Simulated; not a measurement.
# The perfect armchair graphene nanoribbon (N = 13, H edges), part 2 of 4

Wanted: the relaxed geometry and the bands of the armchair graphene nanoribbon (N = 13, H edges).

DFT PBE, plane waves, PAW; relaxation of a wire's period (the session's first sound run).

So far. Step 2 (Relaxing the period): The cell's length comes to 4.287 Å with spin left out.

### Step 3. Bands of the perfect wire

This step: DFT PBE, plane waves, PAW; bands of a perfect wire.

At the relaxed period the bands are computed along the axis; those that cross an energy going forward count the channels that a perfect wire would open there.

input.yaml reads:

```yaml
crystal:
  lattice:
    - [23.61, 0.0, 0.0]
    - [0.0, 7.0, 0.0]
    - [0.0, 0.0, 4.2867205172]
  atoms:
    - { symbol: C, position: [0.18785037, 0.5, 0.006908199] }
    - { symbol: C, position: [0.29101169, 0.5, 0.99983679] }
    - { symbol: C, position: [0.395629549, 0.5, 0.999796819] }
    - { symbol: C, position: [0.5, 0.5, 0.000536816] }
    - { symbol: C, position: [0.604370451, 0.5, 0.999796819] }
    - { symbol: C, position: [0.70898831, 0.5, 0.99983679] }
    - { symbol: C, position: [0.81214963, 0.5, 0.006908199] }
    - { symbol: C, position: [0.18785037, 0.5, 0.326425134] }
    - { symbol: C, position: [0.29101169, 0.5, 0.333496543] }
    - { symbol: C, position: [0.395629549, 0.5, 0.333536514] }
    - { symbol: C, position: [0.5, 0.5, 0.332796518] }
    - { symbol: C, position: [0.604370451, 0.5, 0.333536514] }
    - { symbol: C, position: [0.70898831, 0.5, 0.333496543] }
    - { symbol: C, position: [0.81214963, 0.5, 0.326425134] }
    - { symbol: H, position: [0.147291734, 0.5, 0.446586669] }
    - { symbol: H, position: [0.852708266, 0.5, 0.446586669] }
    - { symbol: C, position: [0.238906234, 0.5, 0.498954979] }
    - { symbol: C, position: [0.343443562, 0.5, 0.500784911] }
    - { symbol: C, position: [0.447735987, 0.5, 0.499970887] }
    - { symbol: C, position: [0.552264013, 0.5, 0.499970887] }
    - { symbol: C, position: [0.656556438, 0.5, 0.500784911] }
    - { symbol: C, position: [0.761093766, 0.5, 0.498954979] }
    - { symbol: C, position: [0.238906234, 0.5, 0.834378355] }
    - { symbol: C, position: [0.343443562, 0.5, 0.832548423] }
    - { symbol: C, position: [0.447735987, 0.5, 0.833362447] }
    - { symbol: C, position: [0.552264013, 0.5, 0.833362447] }
    - { symbol: C, position: [0.656556438, 0.5, 0.832548423] }
    - { symbol: C, position: [0.761093766, 0.5, 0.834378355] }
    - { symbol: H, position: [0.147291734, 0.5, 0.886746664] }
    - { symbol: H, position: [0.852708266, 0.5, 0.886746664] }
kpoints:
  mp_grid: { grid: [1, 1, 19] }
  band_path: { path: ["Γ", Z], npoints: 50 }
scf:
  occupations: { method: fermi_dirac, width: 0.05 }
hamiltonian:
  xc: pbe
output:
  dos: { e_range: [-5, 4] }
  write_potential: true
  write_density: true
  volumetric_format: npy
  elf: true
```

Run with:

```console
dft run input.yaml --threads 4 --pin off --max-ram 16384MiB --backend cpu --events-out ev --progress --plain --runs-dir out
```

Numbers of over 12 decimals in the logs are rounded to 6 here.

Log:

```text
[...]
Crystal: 30 atoms, lattice volume = 708.466 Å³
Basis set: ecut = 420 eV, 13883 PW (Γ)
Bands: 84, of which v1, the nominal top of the filled ones, is band 54 counted from 1 (53 counted from 0)
Symmetry: 8 space group operations
[...]
k-points: 10 of 19
[...]
SCF iter   1: F=—  HF=-6587.727139 eV  |F-HF|=—  |Δ(HF+E_count)|=         —  Δρ=2.60e-3  dr2=1.49e-1  ethr=1.77e-3  ⟨swp⟩=10.3  Hψ=4935  notcnv=0  defer=154
[...]
SCF iter   8: F=-6587.697081 eV  HF=-6587.697081 eV  |F-HF|=4.11e-7  |Δ(HF+E_count)|=   2.66e-7  Δρ=4.36e-6  dr2=8.93e-8  ethr=9.26e-11  ⟨swp⟩=24.6  Hψ=6569  notcnv=0
SCF 1 converged in 8 iterations: F = -6587.697081 eV  dr2 = 8.93e-8
[...]
NSCF: frozen V_eff on 51 k-points
WARN: The output density's exchange-correlation potential varies sharply where the density is thin. Do not read a vacuum level from v_tot or v_xc, or from such a field of the output density. On a cell that repeats whose density bears no net charge and no dipole along the vacuum's axis use v_es (v_loc + v_h of the components); under efield.dipole_correction with no amplitude use v_es + v_field, which holds any externa [...]
SCF converged after 8 iterations
Free energy (F): -6587.697081 eV
[...]
Internal energy: -6587.697059 eV  (E = F + TS)
E sigma→0 (E₀):  -6587.697070 eV
Entropy (-TS):   -0.000022 eV (-0.001 meV/atom)
Fermi energy:    -0.282269 eV
[...]
--- Band table (eV; the first three rows and the last of 10) ---
  k-point 0: bands = [... 50 lower, -1.8563, -1.6230, -0.8612, -0.7154, 0.1540, 0.2703, 0.9079, 1.2467, ... 26 higher]
  k-point 1: bands = [... 50 lower, -1.8680, -1.7506, -1.0516, -0.8522, 0.2802, 0.4615, 1.0467, 1.3167, ... 26 higher]
  k-point 2: bands = [... 50 lower, -2.0701, -1.9051, -1.4426, -1.1464, 0.5439, 0.8548, 1.2973, 1.3995, ... 26 higher]
  k-point 9: bands = [... 50 lower, -3.5961, -3.1531, -2.8956, -2.6778, 1.4953, 1.8144, 2.0819, 2.8028, ... 26 higher]
```

Wall time 46 s (4 threads of Arm Neoverse V2, shared host); peak memory 2.5 GiB; 3 min of CPU time.

Reading the cycles: dr2 is the Hartree energy of the density residual (eV), the measure of convergence; HF is the Harris–Foulkes estimate of the energy, which meets the free energy F at convergence.

This step gave:

```yaml
band_gap: 0.8693 eV
```

The electronic bands at the labelled points (eV, zero at the Fermi level):

| point | band 51 | band 52 | band 53 | band 54 | band 55 | band 56 | band 57 | band 58 |
| --- | --- | --- | --- | --- | --- | --- | --- | --- |
| Γ | -1.57 | -1.34 | -0.58 | -0.43 | 0.44 | 0.55 | 1.19 | 1.53 |
| Z | -3.40 | -2.82 | -2.67 | -2.39 | 1.77 | 2.16 | 2.29 | 3.21 |

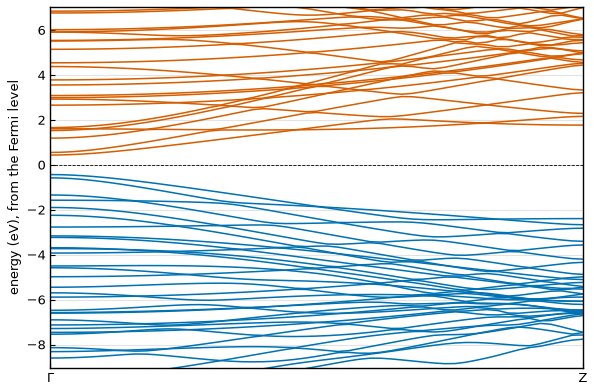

Electronic bands along the path; lines of filled and empty bands in two colours.

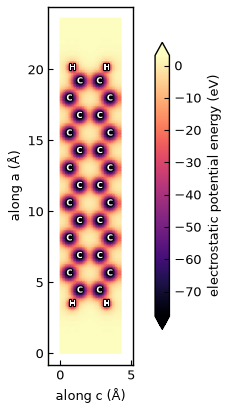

Electrostatic potential energy in the ca plane at fractional y = 0.500, with atoms of C and H within 0.2 Å of it. With pseudopotentials it is smooth inside the atoms' cores, unlike the true potential. The map starts off the cell's origin, so that atoms lie inside it.

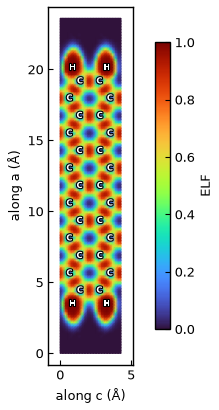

ELF in the ca plane at fractional y = 0.500, with atoms of C and H within 0.2 Å of it. It is the smooth field of the valence electrons, not physical close to the nuclei. The map starts off the cell's origin, so that atoms lie inside it.

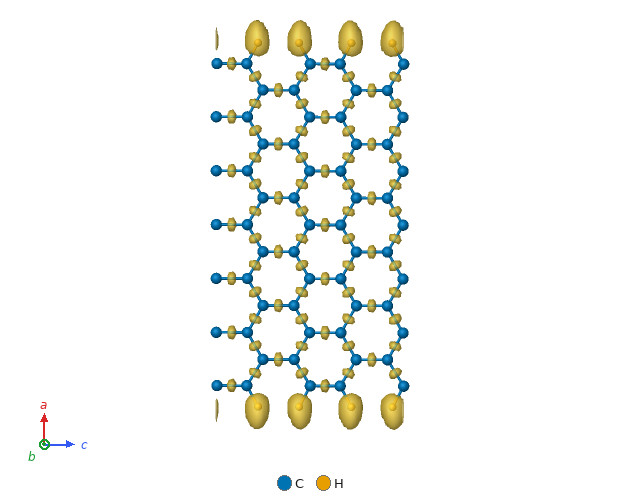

Surface of ELF = 0.85. 1×1×2 cells are drawn.

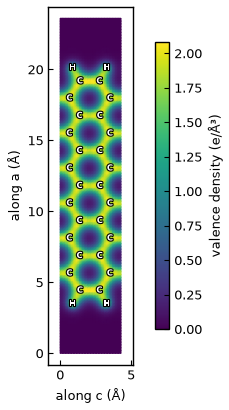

Valence density in the ca plane at fractional y = 0.500, with atoms of C and H within 0.2 Å of it. It is the smooth field of the valence electrons, not physical close to the nuclei. The map starts off the cell's origin, so that atoms lie inside it.

The gap is 0.869 eV, with spin left out.

On this path the gap is direct, 0.87 eV, with the valence top at Γ and the conduction bottom at Γ.

### Step 4. Another level of theory, k-mesh 1×1×14

This step: DFT LDA, plane waves, PAW; bands of a perfect wire at the PBE geometry.

The atoms stay at the PBE geometry and the functional changes. At fixed atoms LDA and the gradient-corrected functionals usually give like bands; this run checks that. Against the first PBE run of this kind, the mesh along the wire has 14 points against 19.

Edit input.yaml of step 3 so:

```diff
@@ -37,3 +37,3 @@
 kpoints:
-  mp_grid: { grid: [1, 1, 19] }
+  mp_grid: { grid: [1, 1, 14] }
   band_path: { path: ["Γ", Z], npoints: 50 }
@@ -42,8 +42,2 @@
 hamiltonian:
-  xc: pbe
-output:
-  dos: { e_range: [-5, 4] }
-  write_potential: true
-  write_density: true
-  volumetric_format: npy
-  elf: true
+  xc: lda
```

Log:

```text
[...]
Crystal: 30 atoms, lattice volume = 708.466 Å³
Basis set: ecut = 420 eV, 13883 PW (Γ)
Bands: 84, of which v1, the nominal top of the filled ones, is band 54 counted from 1 (53 counted from 0)
Symmetry: 8 space group operations
[...]
k-points: 8 of 14
[...]
SCF iter   1: F=—  HF=-6378.395035 eV  |F-HF|=—  |Δ(HF+E_count)|=         —  Δρ=4.60e-3  dr2=1.95e-1  ethr=1.77e-3  ⟨swp⟩=10.2  Hψ=3973  notcnv=0  defer=124
[...]
SCF iter   9: F=-6378.360512 eV  HF=-6378.360512 eV  |F-HF|=1.49e-8  |Δ(HF+E_count)|=   9.77e-8  Δρ=1.66e-6  dr2=2.90e-8  ethr=9.26e-11  ⟨swp⟩=24.4  Hψ=4679  notcnv=0
SCF 1 converged in 9 iterations: F = -6378.360512 eV  dr2 = 2.90e-8
[...]
SCF converged after 9 iterations
Free energy (F): -6378.360512 eV
[...]
Internal energy: -6378.360485 eV  (E = F + TS)
E sigma→0 (E₀):  -6378.360498 eV
Entropy (-TS):   -0.000027 eV (-0.001 meV/atom)
Fermi energy:    -0.542243 eV
[...]
--- Band table (eV; the first three rows and the last of 8) ---
  k-point 0: bands = [... 50 lower, -2.1172, -1.8768, -1.1172, -0.9750, -0.1068, 0.0055, 0.6317, 0.9554, ... 26 higher]
  k-point 1: bands = [... 50 lower, -2.1380, -2.1046, -1.4375, -1.2049, 0.1020, 0.3259, 0.8794, 1.0417, ... 26 higher]
  k-point 2: bands = [... 50 lower, -2.6190, -2.2107, -2.0108, -1.6474, 0.4869, 0.9035, 1.0085, 1.4531, ... 26 higher]
  k-point 7: bands = [... 50 lower, -3.9502, -3.3585, -3.2047, -2.9272, 1.1786, 1.5757, 1.7033, 2.6325, ... 26 higher]
```

The job ended after 43 s (4 threads; peak memory 2.3 GiB; 2.8 min of CPU time).

Numbers from this step:

```
band gap : 0.8682 eV
```

The electronic bands at the labelled points (eV, zero at the Fermi level):

| point | band 51 | band 52 | band 53 | band 54 | band 55 | band 56 | band 57 | band 58 |
| --- | --- | --- | --- | --- | --- | --- | --- | --- |
| Γ | -1.57 | -1.33 | -0.57 | -0.43 | 0.44 | 0.55 | 1.17 | 1.50 |
| Z | -3.41 | -2.82 | -2.66 | -2.38 | 1.72 | 2.12 | 2.25 | 3.17 |

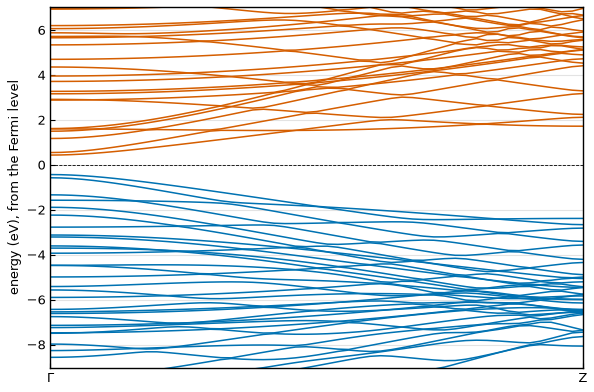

Electronic bands along the path; lines of filled and empty bands in two colours.

The gap is 0.868 eV, against 0.869 eV under PBE at the relaxed period.

### Step 5. Another level of theory, k-mesh 1×1×14 (run 2)

This step: DFT PBEsol, plane waves, PAW; bands of a perfect wire at the PBE geometry.

The atoms stay at the PBE geometry and the functional changes. At fixed atoms LDA and the gradient-corrected functionals usually give like bands; this run checks that. Against the first PBE run of this kind, the mesh along the wire has 14 points against 19.

Edit input.yaml of step 4 so:

```diff
@@ -42,2 +42,2 @@
 hamiltonian:
-  xc: lda
+  xc: pbesol
```

Log:

```text
[...]
Crystal: 30 atoms, lattice volume = 708.466 Å³
Basis set: ecut = 420 eV, 13883 PW (Γ)
Bands: 84, of which v1, the nominal top of the filled ones, is band 54 counted from 1 (53 counted from 0)
Symmetry: 8 space group operations
[...]
k-points: 8 of 14
[...]
--- Band table (eV; the first three rows and the last of 8) ---
  k-point 0: bands = [... 50 lower, -1.9153, -1.6784, -0.9158, -0.7705, 0.0997, 0.2146, 0.8467, 1.1767, ... 26 higher]
  k-point 1: bands = [... 50 lower, -1.9366, -1.9060, -1.2365, -1.0023, 0.3113, 0.5361, 1.0948, 1.2560, ... 26 higher]
  k-point 2: bands = [... 50 lower, -2.4204, -2.0108, -1.8108, -1.4470, 0.7007, 1.1167, 1.2263, 1.6703, ... 26 higher]
  k-point 7: bands = [... 50 lower, -3.7528, -3.1629, -3.0080, -2.7319, 1.4114, 1.8036, 1.9419, 2.8630, ... 26 higher]
[key lines of the parts left out:]
SCF converged after 8 iterations
Free energy (F): -6475.894675 eV
Fermi energy:    -0.336650 eV
```

Wall time 49 s (4 threads); peak memory 2.3 GiB.

The electronic bands at the labelled points (eV, zero at the Fermi level):

| point | band 51 | band 52 | band 53 | band 54 | band 55 | band 56 | band 57 | band 58 |
| --- | --- | --- | --- | --- | --- | --- | --- | --- |
| Γ | -1.58 | -1.34 | -0.58 | -0.43 | 0.44 | 0.55 | 1.18 | 1.51 |
| Z | -3.42 | -2.83 | -2.67 | -2.40 | 1.75 | 2.14 | 2.28 | 3.20 |

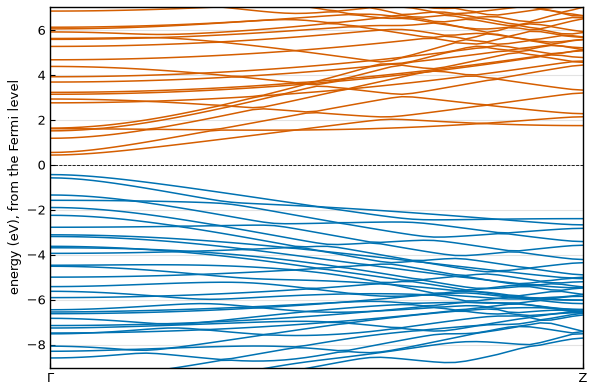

Electronic bands along the path; lines of filled and empty bands in two colours.

The gap is 0.870 eV, against 0.869 eV under PBE at the relaxed period.

### Step 6. Another level of theory, cutoff 500 eV, k-mesh 1×1×14

This step: DFT r2SCAN, plane waves, PAW; bands of a perfect wire at the PBE geometry.

The atoms stay at the PBE geometry and the functional changes. r2SCAN also reads the kinetic-energy density; it often gives larger moments and wider gaps than PBE, at a higher cost. Against the first PBE run of this kind, the cutoff is 500 eV against 420 and the mesh along the wire has 14 points against 19.

Edit input.yaml of step 5 so:

```diff
@@ -42,2 +42,2 @@
 hamiltonian:
-  xc: pbesol
+  xc: r2scan
```

Log:

```text
[...]
Crystal: 30 atoms, lattice volume = 708.466 Å³
Basis set: ecut = 500 eV, 17973 PW (Γ), exchange–correlation on 720×216×128 points (64 copies of the dense FFT grid, shifted against one another)
Bands: 84, of which v1, the nominal top of the filled ones, is band 54 counted from 1 (53 counted from 0)
Symmetry: 8 space group operations
[...]
k-points: 8 of 14
[...]
--- Band table (eV; the first three rows and the last of 8) ---
  k-point 0: bands = [... 50 lower, -1.9780, -1.7312, -0.9202, -0.7628, 0.1634, 0.2911, 0.9733, 1.3359, ... 26 higher]
  k-point 1: bands = [... 50 lower, -2.0017, -1.9699, -1.2589, -1.0109, 0.3918, 0.6324, 1.2354, 1.3991, ... 26 higher]
  k-point 2: bands = [... 50 lower, -2.5109, -2.0832, -1.8659, -1.4843, 0.8117, 1.2516, 1.3744, 1.8463, ... 26 higher]
  k-point 7: bands = [... 50 lower, -3.9169, -3.3078, -3.1373, -2.8540, 1.5980, 2.0096, 2.1584, 3.1317, ... 26 higher]
[key lines of the parts left out:]
SCF converged after 9 iterations
Free energy (F): -6606.276587 eV
Fermi energy:    -0.300693 eV
```

Run time: 84 s. Hardware: 4 threads; peak memory 3.7 GiB; 5.5 min of CPU time.

The gap is 0.926 eV, against 0.869 eV under PBE at the relaxed period.

### Step 7. The series together

Times are for 4 threads of Arm Neoverse V2, shared host. The series side by side:

| no. | level | band gap (eV) | time | memory (GiB) |
| --- | --- | --- | --- | --- |
| 1 | LDA | 0.8682 | 43 s | 2.3 |
| 2 | PBEsol | 0.8702 | 49 s | 2.3 |
| 3 | r2SCAN | 0.9262 | 84 s | 3.7 |

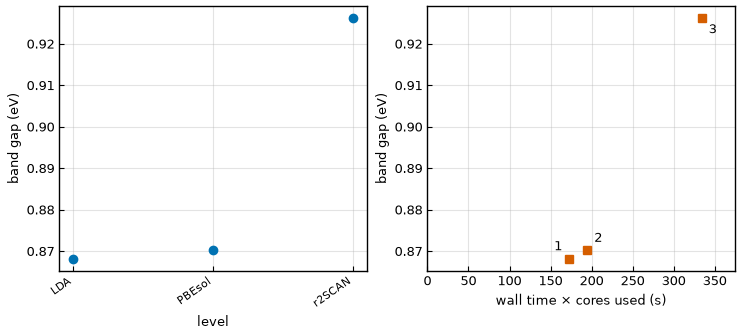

The series as plots; the last panel sets the first result against cost, with the runs numbered as in the table.

(Part 2 of 4 ends here.)

[Logs are printed without paths, hosts, clocks, repeated set-up lines and the standing remarks that a program may print on its own settings, such as how far it seeks lower states.]

[Hosts, paths, dates, database ids (printed as entryN), source tags and the programs' standing remarks are cut or masked in the printed files.]
